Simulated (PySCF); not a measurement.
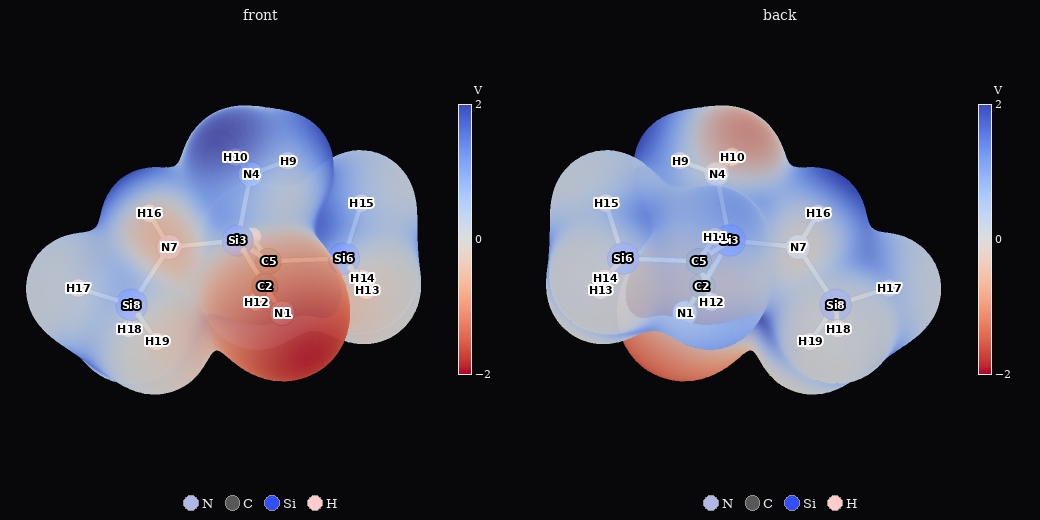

C₂H₁₁N₃Si₃. The molecular electrostatic potential painted on the density surface at 0.002 e/bohr³, seen from the front and from behind; red is negative and blue positive.

Geometry: GFN2-xTB.

Level of theory: PySCF, PBE0/pcSseg-1, SCF density, gas phase, non-relativistic.

```csv
atom,x (Å),y (Å),z (Å)
N,-1.5561,2.3034,-1.2710
C,-1.1285,1.3218,-0.8636
Si,-0.4148,-0.3020,-0.2406
N,-0.6550,-1.6284,-1.3146
C,1.4418,-0.0294,0.0191
Si,2.4036,0.5007,-1.5293
N,-1.3495,-0.6729,1.1688
Si,-1.6773,0.3355,2.5405
H,-0.0871,-1.6805,-2.1434
H,-1.5980,-1.9140,-1.5236
H,1.8798,-0.9450,0.4165
H,1.5753,0.7296,0.7902
H,1.8159,1.7109,-2.1021
H,3.8029,0.7474,-1.1690
H,2.3534,-0.5769,-2.5259
H,-1.5079,-1.6576,1.3063
H,-2.7253,-0.3619,3.2861
H,-0.4839,0.4952,3.3835
H,-2.0990,1.6334,2.0244
```

Q: Describe the electrostatic potential map.

A: The most negative region (about −1.9 V) lies over N1, the most positive (about +1.9 V) over Si3, H9, H10 and H16. N1 is a likely acceptor of a hydrogen bond.

Q: How polar is the molecule by this calculation?

A: Its dipole moment is 4.02 D.

Timing: the PBE0/pcSseg-1 NMR shielding run behind this (19 atoms in its input) needed 81 s of wall time on one thread of Arm Neoverse N1, with a peak memory of 0.96 GiB. The host was shared with other jobs.
